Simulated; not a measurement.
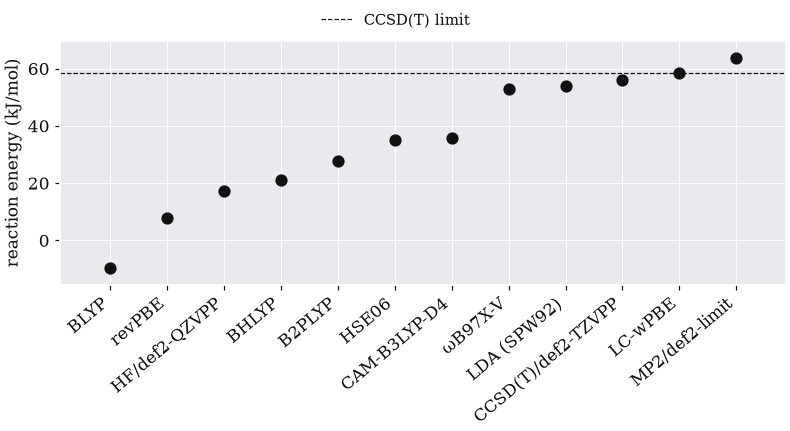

Electronic reaction energy of C₃H₉ClSn ([CH3][Sn]([CH3])([CH3])[Cl]) → C₂H₆ (CC) + CH₃ClSn ([CH3][Sn][Cl]) [singlet] (SMILES in brackets) at several levels (functionals in def2-TZVPP unless a basis is named), isolated molecules at PBE0-D4 triple-zeta geometries, minima by their frequencies, no zero-point or thermal terms. The line is frozen-core CCSD(T) at the basis limit (MP2 extrapolated from triple and quadruple zeta, plus CCSD(T) less MP2 in a smaller set). B2PLYP holds a correlation term that converges slowly with the basis, so part of the distance to the limit is basis error. No dispersion term is added to BLYP, revPBE, BHLYP, B2PLYP, HSE06 and LC-wPBE. The distance of CCSD(T)/def2-TZVPP to the limit includes basis error. Core potentials past Kr.

Q: What do zero-point energy and temperature add?

A: Zero-point change 3.2 kJ/mol; at 298.15 K and 1 bar the CCSD(T) limit plus thermal terms gives an enthalpy of reaction of 60.2 and a free energy of 19.8 kJ/mol (harmonic PBE0-D4 modes, ideal gas).

Q: Which level comes closest to the line (CCSD(T) limit), and which misses most?

A: Closest LC-wPBE (58.6 kJ/mol), against 58.4 kJ/mol; farthest BLYP (−9.6 kJ/mol).

Caveats: outer-core shells are correlated without core-valence functions, which makes the correlated values less sure; spin-orbit coupling is left out, and with Sn it can shift these values.
